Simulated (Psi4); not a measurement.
# BrMg (SMILES [Mg][Br]): U-wB97X-V/aug-cc-pVTZ

What is the energy change on altering one bond length of BrMg at U-wB97X-V/aug-cc-pVTZ? 

The calculation is run with Psi4 1.11.

## (1) The system as given

BrMg: 2 atoms, total charge 0, spin state doublet. SMILES: `[Mg][Br]`. The coordinates come from a PBE0-D4/def2-TZVP relaxation.

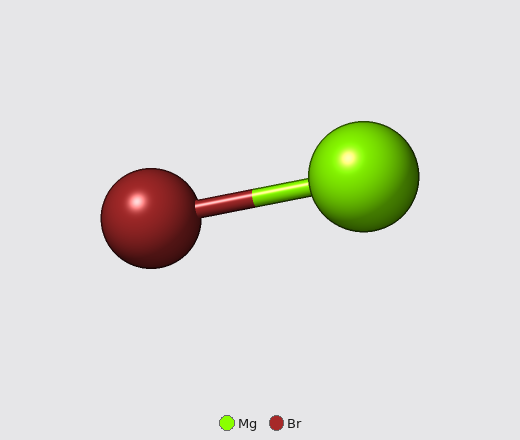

Viewed from a chosen angle; magnesium green, bromine red.

## (2) A single-point energy at U-wB97X-V/aug-cc-pVTZ

The input, brmg.json:

```json
{
  "schema_name": "qcschema_input",
  "schema_version": 1,
  "molecule": {
    "schema_name": "qcschema_molecule",
    "schema_version": 2,
    "symbols": ["Mg", "Br"],
    "geometry": [-1.8795216, 0.57901208, -0.98095683, 1.93526852, -0.69258462, 0.98870471],
    "molecular_charge": 0,
    "molecular_multiplicity": 2,
    "fix_symmetry": "c1",
    "fix_com": true,
    "fix_orientation": true
  },
  "driver": "energy",
  "model": {
    "method": "wb97x-v",
    "basis": "aug-cc-pVTZ"
  },
  "keywords": {
    "reference": "uks",
    "puream": true,
    "e_convergence": 1e-09,
    "d_convergence": 1e-08,
    "scf_type": "pk",
    "dft_radial_points": 99,
    "dft_spherical_points": 590,
    "maxiter": 200
  }
}
```

The run is started by

```
$ psi4 --qcschema brmg.json -n 1 --memory 1600MB
```

stdout, shortened:

```text
[...]
  Running in c1 symmetry.
[...]
  Nuclear repulsion =   93.799673156051952
[...]
  Multiplicity = 2
[...]
  Nalpha       = 24
  Nbeta        = 23
[...]
    Number of basis functions: 109
[...]
   @UKS iter   2: -2773.88819650038431   -1.35075e-01   8.69707e-03 ADIIS/DIIS
[...]
   @UKS iter  12: -2774.05974798267562   -8.18545e-12   3.35937e-09 DIIS
[...]
   @S^2 Observed:                7.513352255E-01
[...]
  @UKS Final Energy: -2774.05974798267562
   => Energetics <=
    Nuclear Repulsion Energy =             93.7996731560519521
    One-Electron Energy =               -4049.9907215891626038
    Two-Electron Energy =                1265.6753051105970371
    DFT Exchange-Correlation Energy =     -83.7424551573056846
    Empirical Dispersion Energy =           0.0000000000000000
    VV10 Nonlocal Energy =                  0.1984504971434612
    Total Energy =                      -2774.0597479826760718
[...]
 Multipole Moments:
 ------------------------------------------------------------------------------------
     Multipole            Electronic (a.u.)      Nuclear  (a.u.)        Total (a.u.)
 ------------------------------------------------------------------------------------
 L = 1.  Multiply by 2.5417464519 to convert [e a0] to [Debye]
 Dipole X            :        -46.3488777           45.1801390           -1.1687387
 Dipole Y            :         17.6818963          -17.2923167            0.3895796
 Dipole Z            :        -23.4366288           22.8331829           -0.6034460
 Magnitude           :                                                    1.3718125
[...]
```

The result, in JSON:

```text
{
 "driver": "energy",
 "model": {
  "method": "wb97x-v",
  "basis": "aug-cc-pVTZ"
 },
 "success": true,
 "return_result": -2774.0597479826756,
 "properties": {
  "calcinfo_nbasis": 109,
  "calcinfo_nmo": 109,
  "calcinfo_nalpha": 24,
  "calcinfo_nbeta": 23,
  "calcinfo_natom": 2,
  "nuclear_repulsion_energy": 93.79967315605195,
  "return_energy": -2774.0597479826756,
  "scf_one_electron_energy": -4049.9907215891626,
  "scf_two_electron_energy": 1265.675305110597,
  "scf_vv10_energy": 0.1984504971434612,
  "scf_xc_energy": -83.74245515730568,
  "scf_dipole_moment": [-1.168738706295251, 0.3895795668813129, -0.6034459585297363],
  "scf_total_energy": -2774.0597479826756,
  "scf_iterations": 12
 }
}
```

It took 1.9 min on 1 thread of AMD EPYC 7R43 (Zen 3), shared host; peak memory 1.5 GiB.

## (3) The distorted shape, same level

The input, run_ase.py:

```python
import numpy as np
from ase.calculators.psi4 import Psi4
from ase import Atoms

a = Atoms(['Mg', 'Br'], positions=[
    [-2.609539, 0.844713, -1.352929],
    [1.024100, -0.366500, 0.523200],
])
calc = Psi4(atoms=a, method='wb97x-v', basis='aug-cc-pVTZ', memory='1600MB', num_threads=1, charge=0, multiplicity=2, label='brmg', reference='uks')
calc.psi4.set_options({'puream': True, 'e_convergence': 1e-09, 'd_convergence': 1e-08, 'scf_type': 'pk', 'dft_radial_points': 99, 'dft_spherical_points': 590, 'maxiter': 200})
a.calc = calc

print(f'energy: {a.get_potential_energy():.6f} eV')
```

The run is started by

```
$ python run_ase.py
```

brmg.dat, shortened:

```text
[...]
  Running in c1 symmetry.
[...]
  Nuclear repulsion =   52.111231413316354
[...]
  Multiplicity = 2
[...]
  Nalpha       = 24
  Nbeta        = 23
[...]
    Number of basis functions: 109
[...]
   @UKS iter   1: -2773.57901778469386   -1.65495e+00   1.11886e-02 DIIS/ADIIS
[...]
   @UKS iter  21: -2773.96401293139706   -6.36646e-12   1.54734e-09 DIIS
[...]
   @S^2 Observed:                7.801706257E-01
[...]
  @UKS Final Energy: -2773.96401293139706
   => Energetics <=
    Nuclear Repulsion Energy =             52.1112314133163537
    One-Electron Energy =               -3966.2258976021248600
    Two-Electron Energy =                1223.6148776711695518
    DFT Exchange-Correlation Energy =     -83.6642428786934857
    Empirical Dispersion Energy =           0.0000000000000000
    VV10 Nonlocal Energy =                  0.2000184649354231
    Total Energy =                      -2773.9640129313970647
[...]
 Multipole Moments:
 ------------------------------------------------------------------------------------
     Multipole            Electronic (a.u.)      Nuclear  (a.u.)        Total (a.u.)
 ------------------------------------------------------------------------------------
 L = 1.  Multiply by 2.5417464519 to convert [e a0] to [Debye]
 Dipole X            :          5.2277014           -7.1762167           -1.9485154
 Dipole Y            :         -1.7425671            2.3920722            0.6495051
 Dipole Z            :          2.6991790           -3.7052410           -1.0060620
 Magnitude           :                                                    2.2870789
[...]
```

On the terminal:

```text
energy: -75483.405574 eV
```

Run time: 2.3 min. Hardware: 1 thread of AMD EPYC 7R43 (Zen 3), shared host; peak memory 1.5 GiB.

## (4) Results

At U-wB97X-V/aug-cc-pVTZ:

| quantity | value |
| --- | --- |
| first shape: total energy | -2774.05975 Eh |
| first shape: dipole moment | 3.49 D |
| first shape: HOMO energy (highest over α and β) | -7.65 eV |
| first shape: LUMO energy (lowest over α and β) | -0.75 eV |
| first shape: ⟨S²⟩ | 0.751 |
| distorted shape: total energy | -2773.96401 Eh |
| distorted shape: dipole moment | 5.81 D |
| distorted shape: HOMO energy (highest over α and β) | -7.73 eV |
| distorted shape: LUMO energy (lowest over α and β) | -3.44 eV |
| distorted shape: ⟨S²⟩ | 0.780 |
| energy change with the Mg1–Br2 bond stretched from 2.369 to 4.265 Å | 2.605 eV |

With the Mg1–Br2 bond stretched from 2.369 to 4.265 Å the energy rises by 2.61 eV (251 kJ/mol). The first shape isn't relaxed at this level, so the change isn't measured from a minimum.
